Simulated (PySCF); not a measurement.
## Single-point calculation of TiHCl3O

- system: TiHCl3O
- method: CCSD(T)/def2-SVP, RHF (PySCF 2.14.0)

A bond length was changed on purpose from its optimised value.

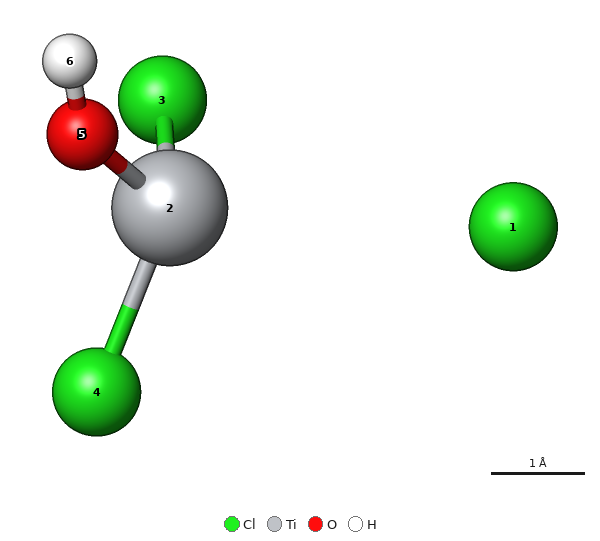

The structure as given in the input (ball-and-stick view, seen at a tilt; atoms are numbered from 1 in the order of the input). Sticks mark near contacts. Bond lengths as drawn: Cl–Ti 2.18 Å, H–O 0.96 Å and O–Ti 1.74 Å.

## Input (input.py)
```python
from pyscf import gto, scf, cc

mol = gto.M(
    atom=[
    ('Cl', (-2.868195, -1.218421, 2.524392)),
    ('Ti', (-0.080580, -0.347470, -0.093680)),
    ('Cl', (1.757320, -1.362960, 0.488070)),
    ('Cl', (-0.693400, -0.978720, -2.087950)),
    ('O', (0.191890, 1.375840, -0.087440)),
    ('H', (0.454040, 2.144630, 0.420190)),
],
    basis='def2-svp',
    verbose=4,
    max_memory=1860,
    spin=0,
)

mf = scf.RHF(mol)
mf.conv_tol = 1e-10
mf.kernel()
if not mf.converged:
    mf = mf.newton().run(mf.mo_coeff, mf.mo_occ)

mycc = cc.CCSD(mf, frozen=21)
mycc.kernel()
e_t = mycc.ccsd_t()
etot = mycc.e_tot + e_t
print(f'total energy: {etot:.8f} hartree')
```

Launch command:
```bash
OMP_NUM_THREADS=1 python input.py
```

## Output
```
PySCF version 2.14.0

[INPUT] num. atoms = 6
[INPUT] num. electrons = 82
[INPUT] charge = 0
[INPUT] spin (= nelec alpha-beta = 2S) = 0
[INPUT] symmetry False subgroup None
[INPUT] Mole.unit = angstrom
[INPUT] Symbol           X                Y                Z      unit          X                Y                Z       unit  Magmom
[INPUT]  1 Cl    -2.868195000000  -1.218421000000   2.524392000000 AA   -5.420103021847  -2.302481994419   4.770409511043 Bohr   0.0
[INPUT]  2 Ti    -0.080580000000  -0.347470000000  -0.093680000000 AA   -0.152274131117  -0.656623136503  -0.177029543349 Bohr   0.0
[INPUT]  3 Cl     1.757320000000  -1.362960000000   0.488070000000 AA    3.320853513221  -2.575621118737   0.922318629616 Bohr   0.0
[INPUT]  4 Cl    -0.693400000000  -0.978720000000  -2.087950000000 AA   -1.310336094773  -1.849512752634  -3.945653661786 Bohr   0.0
[INPUT]  5 O      0.191890000000   1.375840000000  -0.087440000000 AA    0.362619546043   2.599960791222  -0.165237652332 Bohr   0.0
[INPUT]  6 H      0.454040000000   2.144630000000   0.420190000000 AA    0.858011249598   4.052763338526   0.794044020281 Bohr   0.0

nuclear repulsion = 463.506171179994
number of shells = 44
number of NR pGTOs = 212
number of NR cGTOs = 104
basis = def2-svp
ecp = {}

******** <class 'pyscf.scf.hf.RHF'> ********
method = RHF
initial guess = minao
damping factor = 0
level_shift factor = 0
DIIS = <class 'pyscf.scf.diis.CDIIS'>
diis_start_cycle = 1
diis_space = 8
diis_damp = 0
SCF conv_tol = 1e-10
SCF conv_tol_grad = None
SCF max_cycles = 50
direct_scf = True
direct_scf_tol = 1e-13
Set gradient conv threshold to 1e-05
Initial guess from minao.
init E= -2301.36945023753
  HOMO = -0.437023727481401  LUMO = -0.0630448531063523  gap/eV = 10.17648
cycle= 1 E= -2301.39587419527  delta_E= -0.0264  |g|= 1.03  |ddm|= 2.67
  HOMO = -0.398341327231741  LUMO = -0.356092205482928  gap/eV = 1.14966
cycle= 2 E= -2287.13817176011  delta_E= 14.3  |g|=  5.8  |ddm|=  4.5
  HOMO = -0.381566678944988  LUMO = -0.165937478602951  gap/eV = 5.86757
cycle= 3 E= -2301.7327037565  delta_E= -14.6  |g|= 0.501  |ddm|= 4.21
  HOMO = -0.27153144437848  LUMO = -0.144355487975032  gap/eV = 3.46063
cycle= 4 E= -2301.79431983982  delta_E= -0.0616  |g|= 0.118  |ddm|= 0.548
  HOMO = -0.287999843653605  LUMO = -0.10357888807154  gap/eV = 5.01835
cycle= 5 E= -2301.80026631256  delta_E= -0.00595  |g|= 0.0506  |ddm|=  0.2
  HOMO = -0.306770648740981  LUMO = -0.0991426557624973  gap/eV = 5.64985
cycle= 6 E= -2301.80153648937  delta_E= -0.00127  |g|= 0.0286  |ddm|= 0.0838
  HOMO = -0.311722593955774  LUMO = -0.0928287549672175  gap/eV = 5.95640
cycle= 7 E= -2301.80230809404  delta_E= -0.000772  |g|= 0.0111  |ddm|= 0.0863
  HOMO = -0.315938459102183  LUMO = -0.093435574007712  gap/eV = 6.05461
cycle= 8 E= -2301.80243994418  delta_E= -0.000132  |g|= 0.00261  |ddm|= 0.0413
  HOMO = -0.315714504632607  LUMO = -0.0936214794681742  gap/eV = 6.04346
cycle= 9 E= -2301.8024523275  delta_E= -1.24e-05  |g|= 0.00123  |ddm|= 0.00938
  HOMO = -0.31595279756424  LUMO = -0.094095950156392  gap/eV = 6.03703
cycle= 10 E= -2301.80245662825  delta_E= -4.3e-06  |g|= 0.000452  |ddm|= 0.0077
  HOMO = -0.316035065213497  LUMO = -0.0942125832465033  gap/eV = 6.03610
cycle= 11 E= -2301.80245705618  delta_E= -4.28e-07  |g|= 0.000222  |ddm|= 0.00204
  HOMO = -0.316079078055756  LUMO = -0.0942888652631435  gap/eV = 6.03522
cycle= 12 E= -2301.80245716275  delta_E= -1.07e-07  |g|= 0.000105  |ddm|= 0.00102
  HOMO = -0.316091366555331  LUMO = -0.0942990969350976  gap/eV = 6.03528
cycle= 13 E= -2301.80245718282  delta_E= -2.01e-08  |g|= 5.09e-05  |ddm|= 0.000436
  HOMO = -0.316097328986073  LUMO = -0.0943135532512436  gap/eV = 6.03504
cycle= 14 E= -2301.80245718626  delta_E= -3.43e-09  |g|= 2e-05  |ddm|= 0.00019
  HOMO = -0.316097164835329  LUMO = -0.094313651056237  gap/eV = 6.03504
cycle= 15 E= -2301.80245718687  delta_E= -6.07e-10  |g|= 8.05e-06  |ddm|= 6.84e-05
  HOMO = -0.316096402640397  LUMO = -0.0943144487487944  gap/eV = 6.03499
cycle= 16 E= -2301.802457187  delta_E= -1.39e-10  |g|= 4.02e-06  |ddm|= 3.6e-05
  HOMO = -0.316096832392746  LUMO = -0.0943154572191727  gap/eV = 6.03498
cycle= 17 E= -2301.80245718705  delta_E= -4.82e-11  |g|= 1.91e-06  |ddm|= 2.39e-05
  HOMO = -0.316096805454932  LUMO = -0.0943151478615647  gap/eV = 6.03499
Extra cycle  E= -2301.80245718706  delta_E= -1.18e-11  |g|= 1.47e-06  |ddm|= 5.88e-06
converged SCF energy = -2301.80245718706

******** <class 'pyscf.cc.ccsd.CCSD'> ********
CC2 = 0
CCSD nocc = 20, nmo = 83
frozen orbitals 21
max_cycle = 50
direct = 0
conv_tol = 1e-07
conv_tol_normt = 1e-05
diis_space = 6
diis_start_cycle = 0
diis_start_energy_diff = 1e+09
Init t2, MP2 energy = -2302.72807484877  E_corr(MP2) -0.925617661708431
Init E_corr(CCSD) = -0.925617661710712
cycle = 1  E_corr(CCSD) = -0.852771051273735  dE = 0.0728466104  norm(t1,t2) = 0.35447
cycle = 2  E_corr(CCSD) = -0.993615689245014  dE = -0.140844638  norm(t1,t2) = 0.54853
cycle = 3  E_corr(CCSD) = -0.942755570208293  dE = 0.050860119  norm(t1,t2) = 0.936052
cycle = 4  E_corr(CCSD) = -0.936807918091353  dE = 0.00594765212  norm(t1,t2) = 0.1221
cycle = 5  E_corr(CCSD) = -0.93567218953749  dE = 0.00113572855  norm(t1,t2) = 0.0813274
cycle = 6  E_corr(CCSD) = -0.935222291794671  dE = 0.000449897743  norm(t1,t2) = 0.0581013
cycle = 7  E_corr(CCSD) = -0.939954597540402  dE = -0.00473230575  norm(t1,t2) = 0.0552743
cycle = 8  E_corr(CCSD) = -0.938231193474182  dE = 0.00172340407  norm(t1,t2) = 0.0387811
cycle = 9  E_corr(CCSD) = -0.937792100498932  dE = 0.000439092975  norm(t1,t2) = 0.0131469
cycle = 10  E_corr(CCSD) = -0.937915786158045  dE = -0.000123685659  norm(t1,t2) = 0.010573
cycle = 11  E_corr(CCSD) = -0.938130835487346  dE = -0.000215049329  norm(t1,t2) = 0.00501606
cycle = 12  E_corr(CCSD) = -0.938129718226636  dE = 1.11726071e-06  norm(t1,t2) = 0.00388683
cycle = 13  E_corr(CCSD) = -0.93809190466557  dE = 3.78135611e-05  norm(t1,t2) = 0.00319172
cycle = 14  E_corr(CCSD) = -0.938025110177779  dE = 6.67944878e-05  norm(t1,t2) = 0.00171665
cycle = 15  E_corr(CCSD) = -0.938140254026212  dE = -0.000115143848  norm(t1,t2) = 0.00129466
cycle = 16  E_corr(CCSD) = -0.938139314005828  dE = 9.40020384e-07  norm(t1,t2) = 0.0010621
cycle = 17  E_corr(CCSD) = -0.938083668876467  dE = 5.56451294e-05  norm(t1,t2) = 0.000878122
cycle = 18  E_corr(CCSD) = -0.938119126632763  dE = -3.54577563e-05  norm(t1,t2) = 0.000688131
cycle = 19  E_corr(CCSD) = -0.938121406259533  dE = -2.27962677e-06  norm(t1,t2) = 0.000559982
cycle = 20  E_corr(CCSD) = -0.938110197804519  dE = 1.1208455e-05  norm(t1,t2) = 0.000507676
cycle = 21  E_corr(CCSD) = -0.938108103065538  dE = 2.09473898e-06  norm(t1,t2) = 0.000310826
cycle = 22  E_corr(CCSD) = -0.938114223276273  dE = -6.12021074e-06  norm(t1,t2) = 0.000205124
cycle = 23  E_corr(CCSD) = -0.938110174072566  dE = 4.04920371e-06  norm(t1,t2) = 0.000173858
cycle = 24  E_corr(CCSD) = -0.938103541815886  dE = 6.63225668e-06  norm(t1,t2) = 8.39799e-05
cycle = 25  E_corr(CCSD) = -0.938107750255023  dE = -4.20843914e-06  norm(t1,t2) = 6.78666e-05
cycle = 26  E_corr(CCSD) = -0.938106919118823  dE = 8.311362e-07  norm(t1,t2) = 5.01728e-05
cycle = 27  E_corr(CCSD) = -0.938105847959196  dE = 1.07115963e-06  norm(t1,t2) = 4.92836e-05
cycle = 28  E_corr(CCSD) = -0.938105459962034  dE = 3.87997162e-07  norm(t1,t2) = 4.04901e-05
cycle = 29  E_corr(CCSD) = -0.938105497429039  dE = -3.74670052e-08  norm(t1,t2) = 2.51352e-05
cycle = 30  E_corr(CCSD) = -0.938105463738862  dE = 3.36901766e-08  norm(t1,t2) = 2.66263e-05
cycle = 31  E_corr(CCSD) = -0.938105170247771  dE = 2.93491091e-07  norm(t1,t2) = 2.18958e-05
cycle = 32  E_corr(CCSD) = -0.938105245138171  dE = -7.48903994e-08  norm(t1,t2) = 1.86485e-05
cycle = 33  E_corr(CCSD) = -0.938105221673949  dE = 2.34642213e-08  norm(t1,t2) = 1.1873e-05
cycle = 34  E_corr(CCSD) = -0.938105715243256  dE = -4.93569307e-07  norm(t1,t2) = 1.06346e-05
cycle = 35  E_corr(CCSD) = -0.938105496558071  dE = 2.18685185e-07  norm(t1,t2) = 1.26907e-05
cycle = 36  E_corr(CCSD) = -0.938105719611557  dE = -2.23053486e-07  norm(t1,t2) = 6.99403e-06
cycle = 37  E_corr(CCSD) = -0.938105820982685  dE = -1.01371128e-07  norm(t1,t2) = 5.25637e-06
cycle = 38  E_corr(CCSD) = -0.938105750930074  dE = 7.00526106e-08  norm(t1,t2) = 5.99667e-06
```

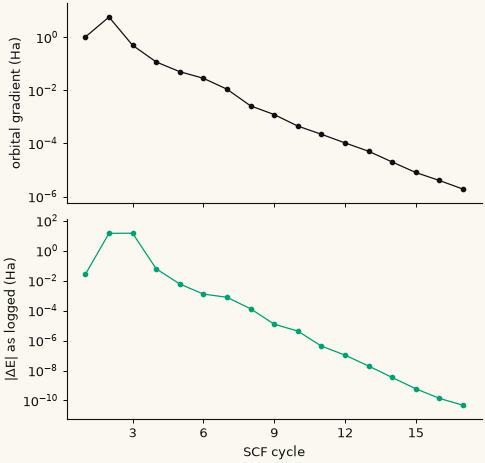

Convergence of the self-consistent field: orbital gradient and size of the energy change against the SCF cycle. The residual comes down, with one marked jump up, by a factor of about 6, at step 2.

```
CCSD converged
E(CCSD) = -2302.740562937995  E_corr = -0.9381057509300741
CCSD(T) correction = -0.081597997669617
total energy: -2302.82216094 hartree
```

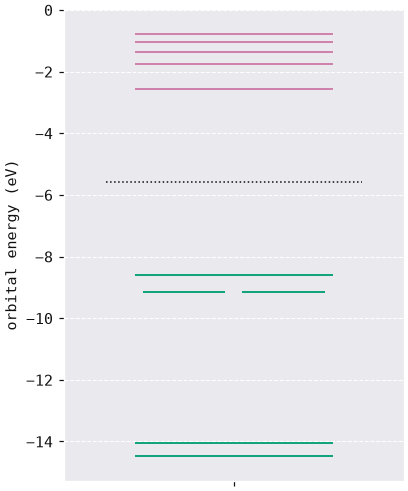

Orbital energies near the frontier (SCF reference); the dotted line parts filled from empty levels, and levels within 0.02 eV of each other stand side by side. Highest filled −8.60 eV, lowest empty −2.57 eV, 6.03 eV apart.

## Summary

```tsv
quantity	value
outcome	converged
total energy	−2302.822161 hartree
SCF energy	−2301.802457 hartree
correlation energy	−1.019704 hartree
(T) correction	−0.081598 hartree
basis functions	104
T1 diagnostic	0.061
HOMO of the SCF reference	−8.60 eV
LUMO of the SCF reference	−2.57 eV
hardware	1 thread of Intel Xeon @ 2.50GHz (Skylake/Cascade Lake), 189 GiB of memory available, shared host
wall time	5.3 min (CPU time 3.3 min; the host was busy)
peak memory	0.63 GiB
```

Further notes kept with the run: large T1 diagnostic.
